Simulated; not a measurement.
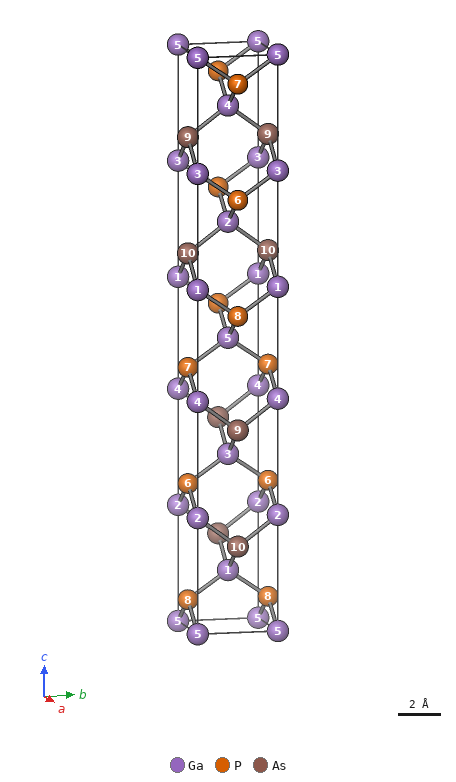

Figure 1. The input geometry (ball-and-stick view of the cell 2 times as large as that of the calculation, set on its symmetry axes, seen slightly off an axis; atoms are numbered from 1 in the order of the input). An atom can appear more than once, as a periodic image.

**Run report: Ga5As2P3, geometry relaxation (part 1 of 2)**

- system: Ga5As2P3 (I-4m2, 10 atoms in the cell)
- method: DFT PBE, scalar-relativistic, plane waves, PAW, no spin polarisation

The structure was made by a generator, so it may or may not be a known phase. Figures and captions count atoms from 1; the log counts them from 0 in places.

The program's output
```
basis.fft_grid_basis auto: the FFT boxes are laid along the combinations [[1, 0, 1], [0, 1, 1], [0, 0, 1]] of the cell's own vectors, 3.958, 3.958 and 14.293 Å long. The dense box has 27×27×96 points. Along the cell's own vectors, as sized, it would have 96×96×96, 12.64 times as many. Of the 8 symmetry operations that the crystal satisfies within crystal.symmetry.tolerance (time reversal apart; of a slab, those that keep its plane) the dense box along the cell's own vectors carries 8, and the one as laid loses 6 of those. basis.fft_grid_basis: typed keeps the cell's own vectors: state it where this run's energies or levels are differenced outside the engine with another run's, or held beside a run that keeps those vectors.
Engine: dft, x86_64-unknown-linux-gnu
Pseudopotentials: kind: paw
Pseudopotential: Ga, paw, valence charge 13, recommended cutoff 420 eV (normal), Ga.paw
Pseudopotential: P, paw, valence charge 5, recommended cutoff 420 eV (normal), P.paw
Pseudopotential: As, paw, valence charge 15, recommended cutoff 420 eV (normal), As.paw
Functional definition: PBE
  parameter kappa = 0.804
  parameter beta = 0.06672455060314922
  exchange = pbe_x(kappa = kappa, mu = beta*pi^2/3)
  correlation = pbe_c(beta = beta)
Crystal: 10 atoms, lattice volume = 219.521 Å³
Basis set: ecut = 420 eV, 4307 PW (Γ), FFT grids on a1+a3, a2+a3, a3, exchange–correlation on 54×54×192 points (8 copies of the dense FFT grid, shifted against one another)
Bands: 66, of which v1, the nominal top of the filled ones, is band 55 counted from 1 (54 counted from 0)
Symmetry: 8 space group operations
Space group: I-4m2 (ITA 119), of the structure as read, at distance tolerance 6.0e-5 Å
k-points: 102 of 1000 (time reversal used)
Non-local potential: Ga, projectors of the file, l = 0: 2, l = 1: 2, l = 2: 3, l = 3: 1
Non-local potential: P, projectors of the file, l = 0: 2, l = 1: 2, l = 2: 2
Non-local potential: As, projectors of the file, l = 0: 2, l = 1: 2, l = 2: 3, l = 3: 1
PAW form: soft (Blöchl's): semilocal exchange-correlation on the pseudo side does not see the compensation charge
PAW one-centre angular grid: Ga, 590 points (default); XC on 64 Gauss nodes
PAW one-centre angular grid: P, 110 points (default); XC on 64 Gauss nodes
PAW one-centre angular grid: As, 590 points (default); XC on 64 Gauss nodes
Initial density: superposition of atomic densities (neutral atoms: chi_scale 0, normalization atom), corrected by the library's trained network
Initial wavefunctions: pseudopotential atomic-orbital guess
Functional: x = pbe(κ = 0.804, μ = 0.2195149727645171), c = pbe(β = 0.06672455060314922)
SCF iter   1: F=—  HF=-30898.323798 eV  |F-HF|=—  |Δ(HF+E_count)|=         —  Δρ=1.60e-3  dr2=9.61e-3  ethr=1.77e-3  ⟨swp⟩=5.2  Hψ=22025  notcnv=0  defer=782
preconditioner: auto → Resta (q_TF=auto, 2.432 Å⁻¹)  ε∞=3.9  [insulator: Δε(μ)=0.939 eV  Ē_g=13.924 eV  n_scr=62 (ndim 8)  ℏωp=23.8 eV  f_vac=0.043  ε∞_Penn≈3.9]
SCF iter   2: F=—  HF=-30898.314947 eV  |F-HF|=—  |Δ(HF+E_count)|=   8.85e-3  Δρ=1.02e-3  dr2=2.88e-3  ethr=8.74e-6  ⟨swp⟩=2.9  Hψ=13020  notcnv=0  defer=918
SCF iter   3: F=—  HF=-30898.314734 eV  |F-HF|=—  |Δ(HF+E_count)|=   2.13e-4  Δρ=4.58e-4  dr2=8.04e-4  ethr=2.61e-6  ⟨swp⟩=2.0  Hψ=10994  notcnv=0  defer=918
SCF iter   4: F=—  HF=-30898.314907 eV  |F-HF|=—  |Δ(HF+E_count)|=   1.73e-4  Δρ=1.75e-4  dr2=8.88e-5  ethr=7.31e-7  ⟨swp⟩=2.0  Hψ=8400  notcnv=0  defer=917
SCF iter   5: F=—  HF=-30898.315074 eV  |F-HF|=—  |Δ(HF+E_count)|=   1.68e-4  Δρ=4.31e-5  dr2=6.29e-6  ethr=8.07e-8  ⟨swp⟩=2.0  Hψ=10793  notcnv=0  defer=873
SCF iter   6: F=—  HF=-30898.315085 eV  |F-HF|=—  |Δ(HF+E_count)|=   1.04e-5  Δρ=1.48e-5  dr2=1.06e-6  ethr=5.72e-9  ⟨swp⟩=2.6  Hψ=11984  notcnv=0  defer=902
SCF iter   7: F=-30898.315085 eV  HF=-30898.315085 eV  |F-HF|=8.81e-8  |Δ(HF+E_count)|=   2.05e-7  Δρ=5.24e-6  dr2=5.34e-8  ethr=9.09e-11  ⟨swp⟩=13.1  Hψ=42433  notcnv=0
SCF 1 converged in 7 iterations: F = -30898.315085 eV  dr2 = 5.34e-8
  greatest PAW one-centre occupation: 0.999 electrons in one spin orbital (limit 2), on the As atom at site 8 (counted from 0), in its partial waves of l = 2
relax step   1: F+E_penalty+E_count = -30898.31508475 eV  Δ(F+E_penalty+E_count) = +0.000e0 eV  max|allowed force component| = 6.427e-4 eV/Å  Δτ_max = 0.0000 Å  P = +0.001 GPa  Ω = 219.521 Å³  (7 SCF iters, dr2 threshold 1.00e-7 eV, accepted)
Crystal: 10 atoms, lattice volume = 219.523 Å³
Initial density: handed on by an earlier stage of this run
Initial wavefunctions: those handed on with the density
iter 1 solved again at ethr=5.04e-9 eV; its pass at ethr=3.10e-3 eV (dr2=5.54e-6 eV) is discarded
SCF iter   1: F=—  HF=-30898.315120 eV  |F-HF|=—  |Δ(HF+E_count)|=         —  Δρ=5.43e-5  dr2=4.80e-6  ethr=5.04e-9  ⟨swp⟩=3.2  Hψ=25597  notcnv=0  defer=556
preconditioner: auto → Resta (q_TF=auto, 2.432 Å⁻¹)  ε∞=3.9  [insulator: Δε(μ)=0.946 eV  Ē_g=13.904 eV  n_scr=62 (ndim 8)  ℏωp=23.8 eV  f_vac=0.034  ε∞_Penn≈3.9]
SCF iter   2: F=—  HF=-30898.315109 eV  |F-HF|=—  |Δ(HF+E_count)|=   1.08e-5  Δρ=3.28e-5  dr2=1.85e-6  ethr=4.36e-9  ⟨swp⟩=1.0  Hψ=6204  notcnv=0  defer=556
SCF iter   3: F=—  HF=-30898.315109 eV  |F-HF|=—  |Δ(HF+E_count)|=   3.57e-7  Δρ=5.11e-6  dr2=6.36e-8  ethr=1.68e-9  ⟨swp⟩=2.0  Hψ=8248  notcnv=0  defer=556
SCF iter   4: F=—  HF=-30898.315109 eV  |F-HF|=—  |Δ(HF+E_count)|=   3.10e-8  Δρ=2.23e-6  dr2=5.73e-9  ethr=5.78e-11  ⟨swp⟩=2.2  Hψ=11865  notcnv=0  defer=556
SCF iter   5: F=-30898.315109 eV  HF=-30898.315109 eV  |F-HF|=7.64e-11  |Δ(HF+E_count)|=   8.69e-9  Δρ=7.36e-7  dr2=1.50e-9  ethr=4.04e-12  ⟨swp⟩=10.5  Hψ=34317  notcnv=0
SCF 2 converged in 5 iterations: F = -30898.315109 eV  dr2 = 1.50e-9
  greatest PAW one-centre occupation: 0.999 electrons in one spin orbital (limit 2), on the As atom at site 9 (counted from 0), in its partial waves of l = 2
relax step   2: F+E_penalty+E_count = -30898.31510910 eV  Δ(F+E_penalty+E_count) = -2.435e-5 eV  max|allowed force component| = 2.954e-4 eV/Å  Δτ_max = 0.0000 Å  P = +0.001 GPa  Ω = 219.523 Å³  energy of the carried Pulay correction = -4.328e-7 eV  (5 SCF iters, dr2 threshold 4.45e-9 eV, accepted)
iter 1 solved again at ethr=3.62e-10 eV; its pass at ethr=3.10e-3 eV (dr2=3.98e-7 eV) is discarded
SCF iter   1: F=—  HF=-30898.315124 eV  |F-HF|=—  |Δ(HF+E_count)|=         —  Δρ=1.48e-5  dr2=3.43e-7  ethr=3.62e-10  ⟨swp⟩=3.2  Hψ=25573  notcnv=0  defer=12
preconditioner: auto → Resta (q_TF=auto, 2.432 Å⁻¹)  ε∞=3.9  [insulator: Δε(μ)=0.946 eV  Ē_g=13.903 eV  n_scr=62 (ndim 8)  ℏωp=23.8 eV  f_vac=0.034  ε∞_Penn≈3.9]
SCF iter   2: F=—  HF=-30898.315113 eV  |F-HF|=—  |Δ(HF+E_count)|=   1.11e-5  Δρ=8.85e-6  dr2=1.29e-7  ethr=3.12e-10  ⟨swp⟩=1.1  Hψ=6208  notcnv=0  defer=12
SCF iter   3: F=—  HF=-30898.315113 eV  |F-HF|=—  |Δ(HF+E_count)|=   1.74e-8  Δρ=1.13e-6  dr2=9.68e-9  ethr=1.18e-10  ⟨swp⟩=2.0  Hψ=8175  notcnv=0  defer=12
SCF iter   4: F=-30898.315113 eV  HF=-30898.315113 eV  |F-HF|=4.51e-10  |Δ(HF+E_count)|=   1.43e-9  Δρ=5.90e-7  dr2=3.85e-10  ethr=1.00e-12  ⟨swp⟩=8.1  Hψ=38050  notcnv=0
SCF 3 converged in 4 iterations: F = -30898.315113 eV  dr2 = 3.85e-10
relax step   3: F+E_penalty+E_count = -30898.31511267 eV  Δ(F+E_penalty+E_count) = -3.573e-6 eV  max|allowed force component| = 1.818e-5 eV/Å  Δτ_max = 0.0000 Å  P = +0.000 GPa  Ω = 219.523 Å³  energy of the carried Pulay correction = -6.210e-7 eV  (4 SCF iters, dr2 threshold 6.53e-10 eV, accepted)
Initial wavefunctions: pseudopotential atomic-orbital guess (no wavefunctions were taken with the density)
iter 1 solved again at ethr=3.45e-7 eV; its pass at ethr=3.10e-3 eV (dr2=3.80e-4 eV) is discarded
SCF iter   1: F=—  HF=-30898.315029 eV  |F-HF|=—  |Δ(HF+E_count)|=         —  Δρ=2.01e-6  dr2=4.59e-9  ethr=3.45e-7  ⟨swp⟩=3.2  Hψ=37613  notcnv=0  defer=917
eigensolver tolerance schedule: the retry pair's looser diagonalisation over-reported the residual by 82856.33 of it (diagonalisation noise at an unbounded share of the residual, at the tolerance the schedule requests for it); recorded, not acted on — ethr = c·dr2/N_el stays at c = 1.0e-1
preconditioner: auto → Resta (q_TF=auto, 2.432 Å⁻¹)  ε∞=3.9  [insulator: Δε(μ)=0.946 eV  Ē_g=13.916 eV  n_scr=62 (ndim 8)  ℏωp=23.8 eV  f_vac=0.034  ε∞_Penn≈3.9]
SCF iter   2: F=—  HF=-30898.315113 eV  |F-HF|=—  |Δ(HF+E_count)|=   8.40e-5  Δρ=1.53e-6  dr2=3.00e-9  ethr=4.17e-12  ⟨swp⟩=4.2  Hψ=18826  notcnv=0  defer=868
SCF iter   3: F=—  HF=-30898.315113 eV  |F-HF|=—  |Δ(HF+E_count)|=   2.19e-9  Δρ=7.23e-7  dr2=6.51e-10  ethr=2.72e-12  ⟨swp⟩=2.0  Hψ=9292  notcnv=0  defer=868
SCF iter   4: F=—  HF=-30898.315113 eV  |F-HF|=—  |Δ(HF+E_count)|=  1.09e-10  Δρ=1.76e-7  dr2=4.40e-11  ethr=1.00e-12  ⟨swp⟩=2.0  Hψ=10780  notcnv=0  defer=868
SCF iter   5: F=—  HF=-30898.315113 eV  |F-HF|=—  |Δ(HF+E_count)|=  6.55e-11  Δρ=5.52e-8  dr2=8.95e-12  ethr=1.00e-12  ⟨swp⟩=1.0  Hψ=6205  notcnv=0  defer=868
SCF iter   6: F=-30898.315113 eV  HF=-30898.315113 eV  |F-HF|=0.00e0  |Δ(HF+E_count)|=  7.28e-12  Δρ=4.85e-8  dr2=3.13e-12  ethr=1.00e-12  ⟨swp⟩=15.2  Hψ=41639  notcnv=0
SCF 4 converged in 6 iterations: F = -30898.315113 eV  dr2 = 3.13e-12
relax step   4: F+E_penalty+E_count = -30898.31511328 eV  Δ(F+E_penalty+E_count) = -6.093e-7 eV  max|allowed force component| = 1.881e-5 eV/Å  Δτ_max = 0.0000 Å  P = +0.000 GPa  Ω = 219.523 Å³  stress off target by 3.26e-4 GPa  SCF on the basis re-selected at this cell (its energy is not comparable with the rows above)  (6 SCF iters)
```

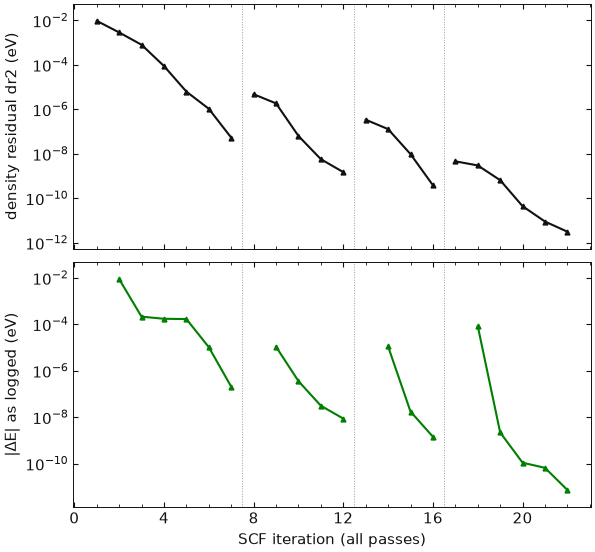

Figure 2. Convergence of the self-consistent field: density residual dr2 and size of the energy change against the SCF iteration. The dotted lines part the SCF passes of the relaxation: geometry steps, rejected trials and re-solves on a re-selected basis. The passes take 7, 5, 4 and 6 iterations.

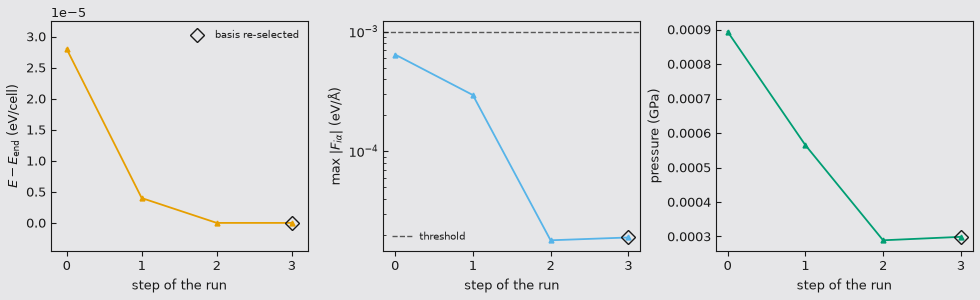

Figure 3. Progress of the relaxation, step by step (the first geometry is step 0 here and step 1 in the log). After 2 geometry steps the energy has fallen by next to nothing (0.0 meV per cell of the calculation). The largest force component goes from 0.00064 to under 0.0001 eV/Å. Pressure: 0.00 GPa at the start and 0.00 GPa at the end. The atoms keep their places relative to the cell (all moves are under 0.005 Å). The space group stays I-4m2 (No. 119). A last SCF at the same geometry on a re-selected plane-wave basis shifts the energy by next to nothing (0.0 meV per cell of the calculation).

```
basis re-selected at this cell: Δ(F+E_penalty+E_count) = -6.093e-7 eV, ΔP = +0.000 GPa vs the last step (what re-selecting the basis moved, of the pressure what is left beyond the Pulay correction that the steps carried, after the strain that the cell walked since its last selection, with what the two solves' SCF thresholds leave and, on support functions, any second-order correction that the steps lacked; it is no measure of the basis error at this ecutwfc). This SCF's stress stands 3.26e-4 GPa from its target on what of the cell is left free (relax.cell.stress_tol is 1.00e-2 GPa) and its largest allowed force component is 1.88e-5 eV/Å (relax.f_tol is 1.00e-3 eV/Å): within both
SCF converged after 6 iterations
Free energy (F): -30898.315113 eV
Harris-Foulkes:  -30898.315113 eV  (|F-HF|=0.00e0)
Internal energy: -30898.315113 eV  (E = F + TS)
E sigma→0 (E₀):  -30898.315113 eV
Fermi energy:    7.127202 eV
--- Per-component energies (eV) ---
  E_band       = -847.104443
  E_kinetic    = 992.297889
  E_local      = -15297.140350  (includes V_loc(G=0)·N_el)
  E_nonlocal   = 884.856040
  E_hartree    = 7409.644616
  E_xc         = -686.475962
  E_vxc        = -628.357312  (∫ρ·V_xc dr)
  E_paw        = -15324.627098  (= ΣΔE_a)
  E_vpaw       = -1618.049592  (= ΣTr[D̂ρ^β])
  E_aug_tail   = -0.000519  (compensation charges beyond the density's cutoff)
  E_ewald      = -8876.869730
  E_smearing   = -0.000000  (= −TS)
  E_closure    = 0.000000  (closes the sum)
  Σ components = -30898.315113   (vs F -30898.315113, Δ=0.00e0)
--- Forces (eV/Å), atoms counted from 1 ---
  atom   1  Ga     0.00000000     0.00000000     0.00001543
  atom   2  Ga     0.00000000     0.00000000    -0.00001881
  atom   3  Ga     0.00000000     0.00000000     0.00001881
  atom   4  Ga     0.00000000     0.00000000    -0.00001543
  atom   5  Ga     0.00000000     0.00000000    -0.00000000
  atom   6  P     -0.00000000     0.00000000    -0.00000000
  atom   7  P     -0.00000000     0.00000000     0.00000098
  atom   8  P     -0.00000000     0.00000000    -0.00000098
  atom   9  As    -0.00000000     0.00000000     0.00000280
  atom  10  As    -0.00000000     0.00000000    -0.00000280
  max |Σ_I F_I| component: 2.17e-19 eV/Å
--- Stress (GPa, compression-positive) ---
        0.000326       0.000000      -0.000000
        0.000000       0.000326       0.000000
       -0.000000       0.000000       0.000247
  P = ⅓ Tr σ = 0.0003 GPa (0.003 kbar)
--- Band table (eV; the first three rows and the last of 102) ---
```

The PBE cell relaxation behind this (10 atoms in its input) took 3.6 min of wall time on 4 threads of AMD EPYC 7R43 (Zen 3), with a peak memory of 1.4 GiB. The command was `dft run input.yaml --threads 4 --pin off --max-ram 8192MiB --backend cpu --events-out ev --progress --plain --runs-dir out`. The host was shared with other jobs. The program was a development build.
